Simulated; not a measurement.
## Single-point calculation, with input and output: Sr7SnTi8O23 (part 1 of 2)

The run: single-point calculation of Sr7SnTi8O23 (defect cell, 39 atoms in the cell). Method and program: DFT, HSE06, PAW, plane waves (unnamed code).

Figures and captions count atoms from 1; the log counts them from 0 in places.

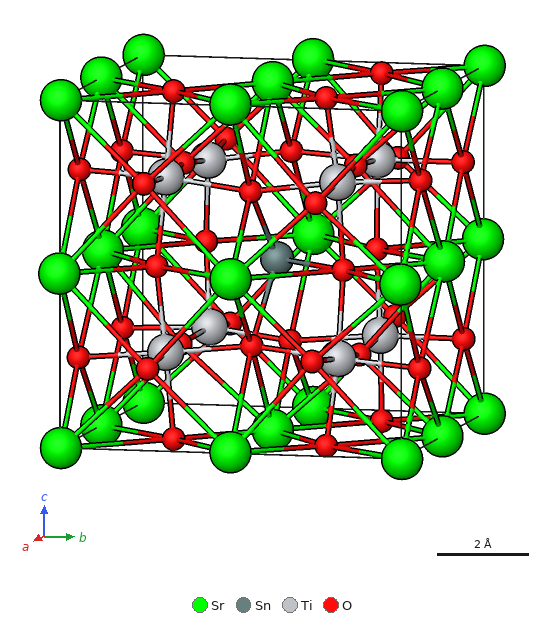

*The structure (ball-and-stick view of the cell of the calculation, seen slightly off an axis).*

## The input
```yaml
crystal:
  lattice:
    - [7.782821, 0.000000, 0.000000]
    - [0.000000, 7.782821, 0.000000]
    - [0.000000, 0.000000, 7.782821]
  atoms:
    - { symbol: Sr, position: [0.006313, 0.004399, 0.000617] }
    - { symbol: Sr, position: [0.006604, 0.999594, 0.502093] }
    - { symbol: Sr, position: [0.005311, 0.501014, 0.003844] }
    - { symbol: Sr, position: [0.010380, 0.502782, 0.502076] }
    - { symbol: Sr, position: [0.502469, 0.000764, 0.999971] }
    - { symbol: Sr, position: [0.502289, 0.005297, 0.502883] }
    - { symbol: Sr, position: [0.507061, 0.504414, 0.003285] }
    - { symbol: Sn, position: [0.540325, 0.525022, 0.501909] }
    - { symbol: Ti, position: [0.262160, 0.260280, 0.260037] }
    - { symbol: Ti, position: [0.256471, 0.254346, 0.738569] }
    - { symbol: Ti, position: [0.256595, 0.759442, 0.250809] }
    - { symbol: Ti, position: [0.255048, 0.751280, 0.755608] }
    - { symbol: Ti, position: [0.761018, 0.251985, 0.251775] }
    - { symbol: Ti, position: [0.756075, 0.251666, 0.755064] }
    - { symbol: Ti, position: [0.757683, 0.756630, 0.249181] }
    - { symbol: Ti, position: [0.756320, 0.755381, 0.755780] }
    - { symbol: O, position: [0.222730, 0.240182, 0.499998] }
    - { symbol: O, position: [0.223301, 0.755191, 0.000120] }
    - { symbol: O, position: [0.261826, 0.749775, 0.498764] }
    - { symbol: O, position: [0.742123, 0.270722, 0.000845] }
    - { symbol: O, position: [0.756703, 0.224042, 0.497807] }
    - { symbol: O, position: [0.767347, 0.724082, 0.998692] }
    - { symbol: O, position: [0.718102, 0.762472, 0.498526] }
    - { symbol: O, position: [0.998557, 0.256379, 0.235289] }
    - { symbol: O, position: [0.997582, 0.245036, 0.766686] }
    - { symbol: O, position: [0.995279, 0.738189, 0.270912] }
    - { symbol: O, position: [0.994662, 0.747767, 0.726654] }
    - { symbol: O, position: [0.494874, 0.231215, 0.240210] }
    - { symbol: O, position: [0.494398, 0.240039, 0.761397] }
    - { symbol: O, position: [0.498083, 0.756701, 0.226918] }
    - { symbol: O, position: [0.497970, 0.745589, 0.770410] }
    - { symbol: O, position: [0.238094, 0.999053, 0.245697] }
    - { symbol: O, position: [0.247096, 0.999260, 0.755223] }
    - { symbol: O, position: [0.251295, 0.493759, 0.225760] }
    - { symbol: O, position: [0.239861, 0.494594, 0.770699] }
    - { symbol: O, position: [0.758885, 0.995853, 0.228757] }
    - { symbol: O, position: [0.746837, 0.995917, 0.767517] }
    - { symbol: O, position: [0.735777, 0.497971, 0.275033] }
    - { symbol: O, position: [0.744341, 0.497113, 0.719790] }
  symmetry: { detect: false }
kpoints:
  mp_grid: { grid: [1, 1, 1], shift: [0.25, 0.25, 0.25] }
hamiltonian:
  xc: hse06
scf:
  occupations: { method: fermi_dirac, width: 0.01 }
output:
  forces: true
  eigenvalues: true
  populations: true
  eigenstates: { kpoints: [[0.25, 0.25, 0.25]], e_range: [-6.0, 6.0], localisation: true }
```

Hardware: 8 threads of Arm Neoverse-V2, 14 GiB of memory available, shared host.

Run as:
```bash
dft run in.yaml --threads 8 --pin off --max-ram 13300MiB --runs-dir r --events-out ev --progress --plain
```

## What the program printed
```
Pseudopotentials: kind: paw
Functional definition: HSE06
  parameter a = 0.25
  parameter omega = 0.11/bohr
  exchange = pbe_x - a*pbe_x_sr(omega) + a*exact_x_sr(omega)
  correlation = pbe_c
Crystal: 39 atoms, lattice volume = 471.423 Å³
Basis set: ecut = 420 eV, 9171 PW (Γ), exchange–correlation on 108×108×108 points (8 copies of the dense FFT grid, shifted against one another)
Bands: 198, of which v1, the nominal top of the filled ones, is band 159 counted from 1 (158 counted from 0)
Symmetry: 1 space group operations
k-points: 1
Non-local potential: Sr, projectors of the file, l = 0: 3, l = 1: 2, l = 2: 2
Non-local potential: Sn, projectors of the file, l = 0: 2, l = 1: 2, l = 2: 2, l = 3: 2
Non-local potential: Ti, projectors of the file, l = 0: 3, l = 1: 2, l = 2: 3, l = 3: 1
Non-local potential: O, projectors of the file, l = 0: 2, l = 1: 2, l = 2: 1
PAW form: soft (Blöchl's): semilocal exchange-correlation on the pseudo side does not see the compensation charge
PAW frozen core: Sr, regenerated for the run's functional, and the local potential with it (the file was generated under x = pbe(κ = 0.804, μ = 0.2195149727645171), c = pbe(β = 0.06672455060314922))
PAW frozen core: Sn, regenerated for the run's functional, and the local potential with it (the file was generated under x = pbe(κ = 0.804, μ = 0.2195149727645171), c = pbe(β = 0.06672455060314922))
PAW frozen core: Ti, regenerated for the run's functional, and the local potential with it (the file was generated under x = pbe(κ = 0.804, μ = 0.2195149727645171), c = pbe(β = 0.06672455060314922))
PAW frozen core: O, regenerated for the run's functional, and the local potential with it (the file was generated under x = pbe(κ = 0.804, μ = 0.2195149727645171), c = pbe(β = 0.06672455060314922))
PAW one-centre angular grid: Sr, 110 points (default); XC on 64 Gauss nodes
PAW one-centre angular grid: Sn, 590 points (default); XC on 64 Gauss nodes
PAW one-centre angular grid: Ti, 590 points (default); XC on 64 Gauss nodes
PAW one-centre angular grid: O, 110 points (default); XC on 96 Gauss nodes
Initial density: superposition of atomic densities (neutral atoms: chi_scale 0, normalization atom), corrected by the library's trained network
Initial wavefunctions: pseudopotential atomic-orbital guess
Functional: x = pbe(κ = 0.804, μ = 0.2195149727645171), c = pbe(β = 0.06672455060314922), warm-up for x = pbe(κ = 0.804, μ = 0.2195149727645171) + 0.25 (exact − pbe) at short range (hse, ω = 0.20786987370883472 Å⁻¹), c = pbe(β = 0.06672455060314922); HSE06 as pw.x's `hse` composes it (authors' and Libxc's form: `xc: wpbeh`)
SCF iter   1: F=—  HF=-63940.945592 eV  |F-HF|=—  |Δ(HF+E_count)|=         —  Δρ=9.33e-3  dr2=1.33e0  ethr=1.77e-3  ⟨swp⟩=16.0  Hψ=906  notcnv=0
preconditioner: auto → none  [insulator: Δε(μ)=0.600 eV  Ē_g=12.456 eV  σ=0.010 eV  W_gap=1.00  n_scr=146 (ndim 8)  ℏωp=26.5 eV  f_vac=0.000  D(μ)=0.00/eV (n_scr^D=0)]
SCF iter   2: F=—  HF=-63940.787778 eV  |F-HF|=—  |Δ(HF+E_count)|=   1.58e-1  Δρ=6.63e-3  dr2=3.31e-1  ethr=4.17e-4  ⟨swp⟩=9.0  Hψ=470  notcnv=0
SCF iter   3: F=—  HF=-63940.746961 eV  |F-HF|=—  |Δ(HF+E_count)|=   4.08e-2  Δρ=3.25e-3  dr2=1.50e-1  ethr=1.04e-4  ⟨swp⟩=6.0  Hψ=492  notcnv=0  defer=4
SCF iter   4: F=—  HF=-63940.729282 eV  |F-HF|=—  |Δ(HF+E_count)|=   1.77e-2  Δρ=1.27e-3  dr2=1.83e-2  ethr=4.71e-5  ⟨swp⟩=8.0  Hψ=430  notcnv=0
iter 5 solved again at ethr=1.94e-7 eV; its pass at ethr=5.76e-6 eV (dr2=6.17e-4 eV) is discarded
SCF iter   5: F=—  HF=-63940.727689 eV  |F-HF|=—  |Δ(HF+E_count)|=   1.59e-3  Δρ=4.10e-4  dr2=6.19e-4  ethr=1.94e-7  ⟨swp⟩=4.0  Hψ=915  notcnv=0  defer=1
SCF iter   6: F=—  HF=-63940.727678 eV  |F-HF|=—  |Δ(HF+E_count)|=   1.12e-5  Δρ=1.85e-4  dr2=3.94e-4  ethr=1.94e-7  ⟨swp⟩=4.0  Hψ=365  notcnv=0  defer=1
SCF iter   7: F=—  HF=-63940.727645 eV  |F-HF|=—  |Δ(HF+E_count)|=   3.27e-5  Δρ=5.15e-5  dr2=3.95e-5  ethr=1.24e-7  ⟨swp⟩=5.0  Hψ=365  notcnv=0
SCF iter   8: F=-63940.727643 eV  HF=-63940.727643 eV  |F-HF|=1.86e-7  |Δ(HF+E_count)|=   2.33e-6  Δρ=1.06e-5  dr2=3.33e-7  ethr=1.24e-8  ⟨swp⟩=3.0  Hψ=376  notcnv=0
SCF 1 stopped early in 8 iterations: F = -63940.727643 eV  dr2 = 3.33e-7
  greatest PAW one-centre occupation: 0.999 electrons in one spin orbital (limit 2), on the Ti atom at site 14 (counted from 0), in its partial waves of l = 0
Initial density: handed on by an earlier stage of this run
Initial wavefunctions: those handed on with the density
Functional: x = pbe(κ = 0.804, μ = 0.2195149727645171) + 0.25 (exact − pbe) at short range (hse, ω = 0.20786987370883472 Å⁻¹), c = pbe(β = 0.06672455060314922); HSE06 as pw.x's `hse` composes it (authors' and Libxc's form: `xc: wpbeh`)
Exchange kernel: α = 0.2500, screened, ω = 0.2079 Å⁻¹, Wigner–Seitz truncation, v(0) = 760.8953 eV·Å³, q-mesh 1×1×1, nearest image of the exchange supercell L = 7.78 Å, pair-density grid 40×40×40, without the augmentation charges, whose exchange is taken in its separable form (sized by the pseudopotential files, 54×54×54 at the most)
Frozen-core exchange: fock
SCF iter   1: F=—  HF=-63956.946086 eV  |F-HF|=—  |Δ(HF+E_count)|=         —  Δρ=2.77e-2  dr2=5.55e0  ethr=1.05e-9  ⟨swp⟩=17.0  Hψ=1642  notcnv=0
preconditioner: auto → none  [insulator: Δε(μ)=1.251 eV  Ē_g=15.325 eV  σ=0.010 eV  W_gap=1.00  n_scr=146 (ndim 8)  ℏωp=26.5 eV  f_vac=0.000  D(μ)=0.00/eV (n_scr^D=0)]
SCF iter   2: F=—  HF=-63956.791187 eV  |F-HF|=—  |Δ(HF+E_count)|=   1.55e-1  Δρ=3.29e-2  dr2=7.31e0  ethr=1.05e-9  ⟨swp⟩=13.0  Hψ=1572  notcnv=0
SCF iter   3: F=—  HF=-63955.650743 eV  |F-HF|=—  |Δ(HF+E_count)|=    1.14e0  Δρ=7.57e-3  dr2=4.94e-1  ethr=1.05e-9  ⟨swp⟩=13.0  Hψ=1445  notcnv=0
SCF iter   4: F=—  HF=-63955.580731 eV  |F-HF|=—  |Δ(HF+E_count)|=   7.00e-2  Δρ=3.69e-3  dr2=8.13e-2  ethr=1.05e-9  ⟨swp⟩=9.0  Hψ=1110  notcnv=0
SCF iter   5: F=—  HF=-63955.807417 eV  |F-HF|=—  |Δ(HF+E_count)|=   2.27e-1  Δρ=3.29e-3  dr2=7.66e-2  ethr=1.05e-9  ⟨swp⟩=7.0  Hψ=1106  notcnv=0
SCF iter   6: F=—  HF=-63955.796624 eV  |F-HF|=—  |Δ(HF+E_count)|=   1.08e-2  Δρ=1.96e-3  dr2=3.85e-2  ethr=1.05e-9  ⟨swp⟩=9.0  Hψ=1070  notcnv=0
SCF iter   7: F=—  HF=-63955.791486 eV  |F-HF|=—  |Δ(HF+E_count)|=   5.14e-3  Δρ=7.01e-4  dr2=2.59e-3  ethr=1.05e-9  ⟨swp⟩=8.0  Hψ=938  notcnv=0
SCF iter   8: F=—  HF=-63955.797018 eV  |F-HF|=—  |Δ(HF+E_count)|=   5.53e-3  Δρ=5.86e-4  dr2=2.00e-3  ethr=1.05e-9  ⟨swp⟩=6.0  Hψ=919  notcnv=0
SCF iter   9: F=—  HF=-63955.796651 eV  |F-HF|=—  |Δ(HF+E_count)|=   3.67e-4  Δρ=2.22e-4  dr2=5.98e-4  ethr=1.05e-9  ⟨swp⟩=6.0  Hψ=837  notcnv=0
SCF 2 stopped early in 12 iterations: F = -63955.797407 eV  dr2 = 3.29e-5
  Residual-converged pass: ⟨swp⟩=3.0  Hψ=443  notcnv=0  max |occ|·‖R‖ = 5.1e-6 eV (tolerance 6.7e-6 eV)  dr2=3.29e-5  dr2_onsite=1.68e-6  max |Δocc| = 6.5e-24
  greatest PAW one-centre occupation: 1.000 electrons in one spin orbital (limit 2), on the Ti atom at site 14 (counted from 0), in its partial waves of l = 0
hybrid outer 1: dexx = +2.693e-1 eV, tail = 4.25e-4 eV
SCF iter   1: F=—  HF=-63955.791625 eV  |F-HF|=—  |Δ(HF+E_count)|=         —  Δρ=9.65e-5  dr2=8.32e-5  ethr=6.68e-7  ⟨swp⟩=7.0  Hψ=470  notcnv=0
preconditioner: auto → none  [insulator: Δε(μ)=0.786 eV  Ē_g=14.710 eV  σ=0.010 eV  W_gap=1.00  n_scr=146 (ndim 8)  ℏωp=26.5 eV  f_vac=0.000  D(μ)=0.00/eV (n_scr^D=0)]
SCF iter   2: F=—  HF=-63955.791642 eV  |F-HF|=—  |Δ(HF+E_count)|=   1.70e-5  Δρ=1.16e-4  dr2=1.35e-4  ethr=2.45e-8  ⟨swp⟩=5.0  Hψ=472  notcnv=0
SCF iter   3: F=—  HF=-63955.791624 eV  |F-HF|=—  |Δ(HF+E_count)|=   1.73e-5  Δρ=3.83e-5  dr2=6.19e-6  ethr=2.45e-8  ⟨swp⟩=5.0  Hψ=379  notcnv=0
SCF iter   4: F=—  HF=-63955.791624 eV  |F-HF|=—  |Δ(HF+E_count)|=   2.52e-7  Δρ=2.00e-5  dr2=2.49e-6  ethr=1.82e-9  ⟨swp⟩=5.0  Hψ=441  notcnv=0  defer=1
SCF iter   5: F=—  HF=-63955.791624 eV  |F-HF|=—  |Δ(HF+E_count)|=   2.49e-7  Δρ=1.01e-5  dr2=7.30e-7  ethr=7.29e-10  ⟨swp⟩=6.0  Hψ=399  notcnv=0  defer=1
SCF iter   6: F=—  HF=-63955.791624 eV  |F-HF|=—  |Δ(HF+E_count)|=   1.00e-7  Δρ=4.32e-6  dr2=5.45e-8  ethr=2.13e-10  ⟨swp⟩=6.0  Hψ=414  notcnv=0  defer=1
SCF iter   7: F=—  HF=-63955.791624 eV  |F-HF|=—  |Δ(HF+E_count)|=   1.41e-9  Δρ=2.41e-6  dr2=1.78e-8  ethr=1.58e-11  ⟨swp⟩=6.0  Hψ=493  notcnv=0  defer=1
SCF iter   8: F=-63955.791624 eV  HF=-63955.791624 eV  |F-HF|=6.45e-9  |Δ(HF+E_count)|=  2.69e-10  Δρ=1.19e-6  dr2=8.03e-9  ethr=5.46e-12 (applied; sched 5.26e-12)  ⟨swp⟩=7.0  Hψ=475  notcnv=0  defer=1
SCF 3 converged in 8 iterations: F = -63955.791624 eV  dr2 = 8.03e-9
  Residual-converged pass: ⟨swp⟩=3.0  Hψ=409  notcnv=0  max |occ|·‖R‖ = 1.2e-6 eV (tolerance 1.5e-6 eV)  dr2=8.08e-9  dr2_onsite=7.04e-10  max |Δocc| = 2.1e-25
hybrid outer 2: dexx = +1.503e-5 eV, tail = 9.30e-8 eV, Δε = 6.14e-3 eV (about 1.08e-4 eV left of the loop's levels), ΔF = 1.34e-2 eV/Å (tail 1.18e-3)
SCF iter   1: F=—  HF=-63955.791624 eV  |F-HF|=—  |Δ(HF+E_count)|=         —  Δρ=2.17e-6  dr2=2.76e-8  ethr=1.46e-10  ⟨swp⟩=11.0  Hψ=533  notcnv=0
preconditioner: auto → none  [insulator: Δε(μ)=0.789 eV  Ē_g=14.710 eV  σ=0.010 eV  W_gap=1.00  n_scr=146 (ndim 8)  ℏωp=26.5 eV  f_vac=0.000  D(μ)=0.00/eV (n_scr^D=0)]
SCF iter   2: F=—  HF=-63955.791624 eV  |F-HF|=—  |Δ(HF+E_count)|=   3.56e-9  Δρ=1.95e-6  dr2=3.22e-8  ethr=8.08e-12  ⟨swp⟩=6.0  Hψ=475  notcnv=0  defer=1
SCF iter   3: F=-63955.791624 eV  HF=-63955.791624 eV  |F-HF|=2.52e-9  |Δ(HF+E_count)|=   4.05e-9  Δρ=8.52e-7  dr2=3.08e-9  ethr=8.08e-12  ⟨swp⟩=6.0  Hψ=390  notcnv=0  defer=1
SCF 4 converged in 3 iterations: F = -63955.791624 eV  dr2 = 3.08e-9
  Residual-converged pass: ⟨swp⟩=3.0  Hψ=449  notcnv=0  max |occ|·‖R‖ = 1.2e-6 eV (tolerance 1.5e-6 eV)  dr2=3.24e-9  dr2_onsite=4.97e-10  max |Δocc| = 4.1e-27
```
